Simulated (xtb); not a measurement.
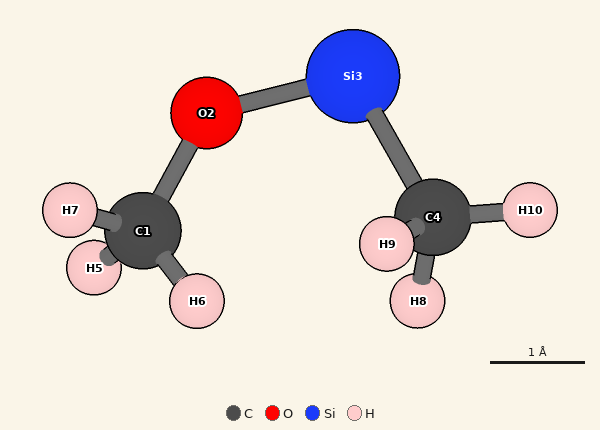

Figure 1. The structure as given in the input (ball-and-stick view, seen at a tilt; atoms are numbered from 1 in the order of the input). Bond lengths as drawn: C–H 1.04 to 1.15 Å, C–O 1.45 Å, C–Si 1.91 Å and O–Si 1.62 Å.

Geometry relaxation, with input and output: C₂H₆OSi (part 1 of 3)

The run: geometry relaxation of C₂H₆OSi, SMILES CO[Si]C. Method and program: GFN2-xTB (xtb 6.7.1).

### Input (struc.tmol)
```
$coord
     -0.871258229759      2.369357512317     -1.480146884374  c
      1.702321984847      2.138451877149     -0.553822035344  o
      3.215142233916     -0.196380338871      0.729283106016  si
      0.639974649366     -2.572956604984      1.565940450432  c
     -1.123631153702      2.672318404617     -3.403056599749  h
     -2.162035659184      0.965139823630     -0.787429978870  h
     -1.568113635476      4.104220581030     -0.660515972340  h
     -0.346726949346     -3.210153356947     -0.171643823900  h
     -0.936000246788     -1.623992836981      2.706919289959  h
      1.290380586939     -4.241887129209      2.412405473436  h
$end
```

### File .CHRG
```
0
```

### File .UHF
```
0
```

Launched with:
```bash
xtb --opt normal --gfn 2 -- struc.tmol > xtb.out
```

### Output
```
* xtb version 6.7.1
   ID    Z sym.   atoms
    1    6 c      1, 4
    2    8 o      2
    3   14 si     3
    4    1 h      5-10

           -------------------------------------------------
          |                Calculation Setup                |
           -------------------------------------------------

          program call               : xtb --opt normal --gfn 2 -- struc.tmol
          coordinate file            : struc.tmol
          omp threads                :                     1

           -------------------------------------------------
          |                 G F N 2 - x T B                 |
           -------------------------------------------------

      * Hamiltonian:
        H0-scaling (s, p, d)           1.850000    2.230000    2.230000
        zeta-weighting                 0.500000
      * Dispersion:
        s8                             2.700000
        a1                             0.520000
        a2                             5.000000
        s9                             5.000000
      * Repulsion:
        kExp                           1.500000    1.000000
        rExp                           1.000000
      * Coulomb:
        alpha                          2.000000
        third order                    shell-resolved
        anisotropic                    true
        a3                             3.000000
        a5                             4.000000
        cn-shift                       1.200000
        cn-exp                         4.000000
        max-rad                        5.000000

          ...................................................
          :                      SETUP                      :
          :.................................................:
          :  # basis functions                  28          :
          :  # atomic orbitals                  27          :
          :  # shells                           15          :
          :  # electrons                        24          :
          :  max. iterations                   250          :
          :  Hamiltonian                  GFN2-xTB          :
          :  restarted?                      false          :
          :  GBSA solvation                  false          :
          :  PC potential                    false          :
          :  electronic temp.          300.0000000     K    :
          :  accuracy                    1.0000000          :
          :  -> integral cutoff          0.2500000E+02      :
          :  -> integral neglect         0.1000000E-07      :
          :  -> SCF convergence          0.1000000E-05 Eh   :
          :  -> wf. convergence          0.1000000E-03 e    :
          :  Broyden damping             0.4000000          :
          :  net charge                          0          :
          :  unpaired electrons                  0          :
          ...................................................

 iter      E             dE          RMSdq      gap      omega  full diag
   1    -13.2255779 -0.132256E+02  0.639E+00    2.54       0.0  T
   2    -13.2425360 -0.169581E-01  0.398E+00    2.78       1.0  T
   3    -13.2418080  0.728036E-03  0.214E+00    2.63       1.0  T
   4    -13.2456413 -0.383337E-02  0.102E+00    2.76       1.0  T
   5    -13.2460214 -0.380041E-03  0.295E-01    2.84       1.0  T
   6    -13.2460462 -0.248553E-04  0.115E-01    2.86       1.0  T
   7    -13.2460475 -0.130130E-05  0.600E-02    2.86       1.0  T
   8    -13.2460481 -0.600957E-06  0.940E-03    2.86       3.4  T
   9    -13.2460481  0.122463E-07  0.483E-03    2.86       6.5  T
  10    -13.2460481 -0.246411E-07  0.189E-03    2.86      16.8  T
  11    -13.2460481  0.128871E-08  0.108E-03    2.86      29.2  T
  12    -13.2460481 -0.325902E-08  0.716E-04    2.86      44.2  T
  13    -13.2460481 -0.144355E-08  0.833E-05    2.86     379.8  T

   *** convergence criteria satisfied after 13 iterations ***

         #    Occupation            Energy/Eh            Energy/eV
      -------------------------------------------------------------
         1        2.0000           -0.7156119             -19.4728
       ...           ...                  ...                  ...
         6        2.0000           -0.5145712             -14.0022
         7        2.0000           -0.4802143             -13.0673
         8        2.0000           -0.4570448             -12.4368
         9        2.0000           -0.4497168             -12.2374
        10        2.0000           -0.4258772             -11.5887
        11        2.0000           -0.4126450             -11.2286
        12        2.0000           -0.3235054              -8.8030 (HOMO)
        13                         -0.2184391              -5.9440 (LUMO)
        14                         -0.1556342              -4.2350
        15                         -0.0929381              -2.5290
        16                         -0.0131635              -0.3582
        17                          0.0103625               0.2820
       ...                                ...                  ...
        27                          0.7738713              21.0581
      -------------------------------------------------------------
                  HL-Gap            0.1050663 Eh            2.8590 eV
             Fermi-level           -0.2709722 Eh           -7.3735 eV

 SCC (total)                   0 d,  0 h,  0 min,  0.005 sec
 SCC setup                      ...        0 min,  0.000 sec (  1.407%)
 Dispersion                     ...        0 min,  0.000 sec (  0.964%)
 classical contributions        ...        0 min,  0.000 sec (  0.256%)
 integral evaluation            ...        0 min,  0.001 sec ( 13.587%)
 iterations                     ...        0 min,  0.003 sec ( 53.309%)
 molecular gradient             ...        0 min,  0.002 sec ( 28.305%)
 printout                       ...        0 min,  0.000 sec (  2.018%)

         :::::::::::::::::::::::::::::::::::::::::::::::::::::
         ::                     SUMMARY                     ::
         :::::::::::::::::::::::::::::::::::::::::::::::::::::
         :: total energy             -13.104316525876 Eh    ::
         :: gradient norm              0.099752103818 Eh/a0 ::
         :: HOMO-LUMO gap              2.858998636856 eV    ::
         ::.................................................::
         :: SCC energy               -13.246046097856 Eh    ::
         :: -> isotropic ES            0.024902329378 Eh    ::
         :: -> anisotropic ES         -0.000702258356 Eh    ::
         :: -> anisotropic XC          0.000171879667 Eh    ::
         :: -> dispersion             -0.005170440921 Eh    ::
         :: repulsion energy           0.141729571980 Eh    ::
         :: add. restraining           0.000000000000 Eh    ::
         :: total charge              -0.000000000000 e     ::
         :::::::::::::::::::::::::::::::::::::::::::::::::::::

      -----------------------------------------------------------
     |                   =====================                   |
     |                        A N C O P T                        |
     |                   =====================                   |
     |               Approximate Normal Coordinate               |
     |                Rational Function Optimizer                |
      -----------------------------------------------------------
      -----------------------------------------------------------
     |                   =====================                   |
     |                        A N C O P T                        |
     |                   =====================                   |
     |               Approximate Normal Coordinate               |
     |                Rational Function Optimizer                |
      -----------------------------------------------------------

          ...................................................
          :                      SETUP                      :
          :.................................................:
          :   optimization level            normal          :
          :   max. optcycles                   200          :
          :   ANC micro-cycles                  20          :
          :   degrees of freedom                24          :
          :.................................................:
          :   RF solver                   davidson          :
          :   write xtbopt.log                true          :
          :   linear?                        false          :
          :   energy convergence         0.5000000E-05 Eh   :
          :   grad. convergence          0.1000000E-02 Eh/α :
          :   maxmium RF displ.          1.0000000          :
          :   Hlow (freq-cutoff)         0.1000000E-01      :
          :   Hmax (freq-cutoff)         5.0000000          :
          :   S6 in model hess.         20.0000000          :
          ...................................................

generating ANC from exact Hessian ...
Using Lindh-Hessian (1995)
 Shifting diagonal of input Hessian by    7.5377121964872017E-003
 Lowest  eigenvalues of input Hessian
    0.000000    0.000000    0.000000    0.000000    0.000000    0.000000
    0.010000    0.012710    0.013026    0.034133    0.037889    0.057114
    0.059083    0.092720    0.117472    0.129946    0.132095    0.143468
 Highest eigenvalues
    0.945078    1.070417    1.152280    1.229713    1.287259    1.795095

........................................................................
.............................. CYCLE    1 ..............................
........................................................................

 iter      E             dE          RMSdq      gap      omega  full diag
   1    -13.2460481 -0.132460E+02  0.167E-05    2.86       0.0  T
   2    -13.2460481 -0.158096E-12  0.826E-06    2.86    3828.4  T
   3    -13.2460481 -0.888178E-14  0.640E-06    2.86    4943.5  T
     SCC iter.                  ...        0 min,  0.001 sec
     gradient                   ...        0 min,  0.001 sec
 * total energy  :   -13.1043165 Eh     change       -0.2377121E-10 Eh
   gradient norm :     0.0997518 Eh/α   predicted     0.0000000E+00 (-100.00%)
   displ. norm   :     0.2812264 α      lambda       -0.1774420E-01
   maximum displ.:     0.1105074 α      in ANC's #12, #15, #13, ...

........................................................................
.............................. CYCLE    2 ..............................
........................................................................

 iter      E             dE          RMSdq      gap      omega  full diag
   1    -13.2470396 -0.132470E+02  0.558E-01    2.87       0.0  T
   2    -13.2471521 -0.112446E-03  0.351E-01    2.86       1.0  T
   3    -13.2471594 -0.732573E-05  0.969E-02    2.86       1.0  T
   4    -13.2471625 -0.313788E-05  0.460E-02    2.86       1.0  T
   5    -13.2471628 -0.260259E-06  0.200E-02    2.86       1.6  T
   6    -13.2471630 -0.172607E-06  0.558E-03    2.86       5.7  T
   7    -13.2471630 -0.322109E-07  0.296E-03    2.86      10.7  T
   8    -13.2471630 -0.150976E-08  0.149E-03    2.86      21.2  T
   9    -13.2471630 -0.423602E-09  0.342E-04    2.86      92.4  T
  10    -13.2471630 -0.299529E-10  0.991E-05    2.86     319.2  T
     SCC iter.                  ...        0 min,  0.002 sec
     gradient                   ...        0 min,  0.001 sec
 * total energy  :   -13.1157495 Eh     change       -0.1143293E-01 Eh
   gradient norm :     0.0330390 Eh/α   predicted    -0.9573776E-02 ( -16.26%)
   displ. norm   :     0.1704405 α      lambda       -0.2545069E-02
   maximum displ.:     0.0839651 α      in ANC's #2, #3, #1, ...

........................................................................
.............................. CYCLE    3 ..............................
........................................................................

 iter      E             dE          RMSdq      gap      omega  full diag
   1    -13.2476483 -0.132476E+02  0.226E-01    2.87       0.0  T
   2    -13.2476779 -0.295992E-04  0.160E-01    2.86       1.0  T
   3    -13.2476801 -0.219824E-05  0.710E-02    2.86       1.0  T
   4    -13.2476809 -0.832460E-06  0.282E-02    2.86       1.1  T
   5    -13.2476810 -0.112646E-06  0.872E-03    2.86       3.6  T
   6    -13.2476811 -0.417676E-07  0.319E-03    2.86       9.9  T
   7    -13.2476811 -0.477795E-08  0.191E-03    2.86      16.6  T
   8    -13.2476811 -0.123370E-08  0.695E-04    2.86      45.5  T
   9    -13.2476811 -0.795239E-10  0.191E-04    2.86     165.5  T
     SCC iter.                  ...        0 min,  0.002 sec
     gradient                   ...        0 min,  0.001 sec
 * total energy  :   -13.1170537 Eh     change       -0.1304283E-02 Eh
   gradient norm :     0.0076995 Eh/α   predicted    -0.1309500E-02 (   0.40%)
   displ. norm   :     0.0907668 α      lambda       -0.1966392E-03
   maximum displ.:     0.0610398 α      in ANC's #2, #3, #4, ...

........................................................................
.............................. CYCLE    4 ..............................
........................................................................

 iter      E             dE          RMSdq      gap      omega  full diag
   1    -13.2480937 -0.132481E+02  0.783E-02    2.86       0.0  T
   2    -13.2480948 -0.112938E-05  0.541E-02    2.86       1.0  T
   3    -13.2480950 -0.206049E-06  0.160E-02    2.86       2.0  T
   4    -13.2480951 -0.569725E-07  0.811E-03    2.86       3.9  T
   5    -13.2480951 -0.220288E-07  0.363E-03    2.86       8.7  T
   6    -13.2480951 -0.413708E-08  0.196E-03    2.86      16.1  T
   7    -13.2480951 -0.859774E-09  0.514E-04    2.86      61.6  T
   8    -13.2480951 -0.589466E-10  0.169E-04    2.86     187.4  T
     SCC iter.                  ...        0 min,  0.002 sec
     gradient                   ...        0 min,  0.001 sec
 * total energy  :   -13.1172048 Eh     change       -0.1510908E-03 Eh
   gradient norm :     0.0045106 Eh/α   predicted    -0.9912812E-04 ( -34.39%)
   displ. norm   :     0.1521308 α      lambda       -0.1880357E-03
   maximum displ.:     0.1034865 α      in ANC's #2, #3, #7, ...

........................................................................
.............................. CYCLE    5 ..............................
........................................................................

 iter      E             dE          RMSdq      gap      omega  full diag
   1    -13.2484517 -0.132485E+02  0.130E-01    2.85       0.0  T
   2    -13.2484540 -0.225991E-05  0.886E-02    2.85       1.0  T
   3    -13.2484545 -0.461065E-06  0.209E-02    2.85       1.5  T
   4    -13.2484546 -0.999386E-07  0.113E-02    2.85       2.8  T
   5    -13.2484546 -0.210707E-07  0.376E-03    2.85       8.4  T
   6    -13.2484546 -0.754872E-09  0.140E-03    2.85      22.6  T
   7    -13.2484546 -0.198379E-08  0.524E-04    2.85      60.3  T
   8    -13.2484546 -0.492619E-10  0.925E-05    2.85     341.7  T
     SCC iter.                  ...        0 min,  0.002 sec
     gradient                   ...        0 min,  0.001 sec
 * total energy  :   -13.1173182 Eh     change       -0.1133800E-03 Eh
   gradient norm :     0.0031435 Eh/α   predicted    -0.9619537E-04 ( -15.16%)
   displ. norm   :     0.0621253 α      lambda       -0.3318013E-04
   maximum displ.:     0.0418406 α      in ANC's #3, #2, #5, ...

........................................................................
.............................. CYCLE    6 ..............................
........................................................................

 iter      E             dE          RMSdq      gap      omega  full diag
   1    -13.2484667 -0.132485E+02  0.639E-02    2.85       0.0  T
   2    -13.2484670 -0.331762E-06  0.444E-02    2.85       1.0  T
   3    -13.2484671 -0.118420E-06  0.990E-03    2.85       3.2  T
   4    -13.2484672 -0.202349E-07  0.548E-03    2.85       5.8  T
   5    -13.2484672 -0.317732E-08  0.146E-03    2.85      21.7  T
   6    -13.2484672 -0.986194E-09  0.661E-04    2.85      47.9  T
   7    -13.2484672 -0.202260E-09  0.149E-04    2.85     211.5  T
     SCC iter.                  ...        0 min,  0.002 sec
     gradient                   ...        0 min,  0.001 sec
 * total energy  :   -13.1173413 Eh     change       -0.2308849E-04 Eh
   gradient norm :     0.0025483 Eh/α   predicted    -0.1665466E-04 ( -27.87%)
   displ. norm   :     0.0392861 α      lambda       -0.1622191E-04
   maximum displ.:     0.0250209 α      in ANC's #3, #2, #5, ...

........................................................................
.............................. CYCLE    7 ..............................
........................................................................
```

Run time: the xtb run behind this (10 atoms in its input) took 0.08 s of wall time on one thread of Intel Xeon at 2.7 GHz. The host was shared with other jobs, which can slow a run.
